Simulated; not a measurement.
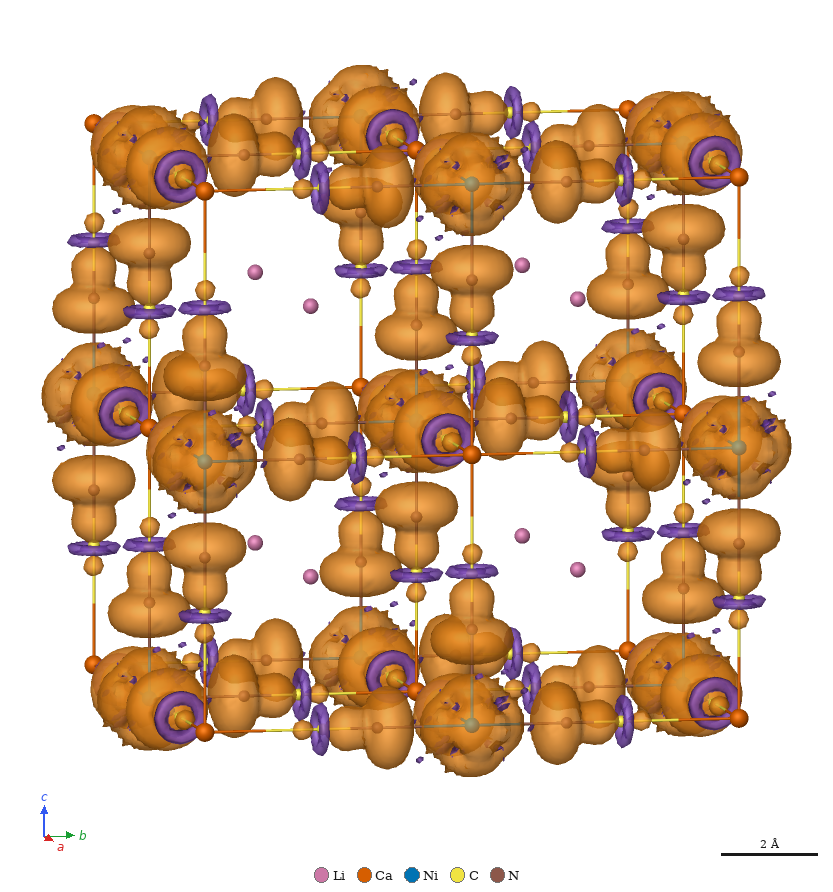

The picture shows: Li$_{2}$CaNiC$_{6}$N$_{6}$. Isosurfaces of the magnetisation density (up minus down) at +0.008 (orange) and −0.008 e/Å³ (purple), seen slightly off an axis. Sticks mark near contacts.

Space group Fm-3m; a structure generated by program, which may or may not match a known phase; spin-polarised.

All numbers below come from DFT PBE, scalar-relativistic, plane waves, PAW.

In a PAW calculation such maps are meaningful between the atoms, not at the nuclei.

Question: Where is the spin, and how is it ordered?

Answer: The largest spin moments sit on Ni: +1.6 μB (×4) in one cell of 64 atoms: parallel main moments, as they must be, since the calculation's own cell holds one magnetic site. The cell of the calculation (16 atoms) carries 2.0 μB of net spin moment.

The PBE cell relaxation behind this (16 atoms in its input) took 2.8 min of wall time on one thread of Intel Xeon Platinum 8259CL (Skylake/Cascade Lake), with a peak memory of 0.96 GiB. The host was shared with other jobs. The program was a development build.
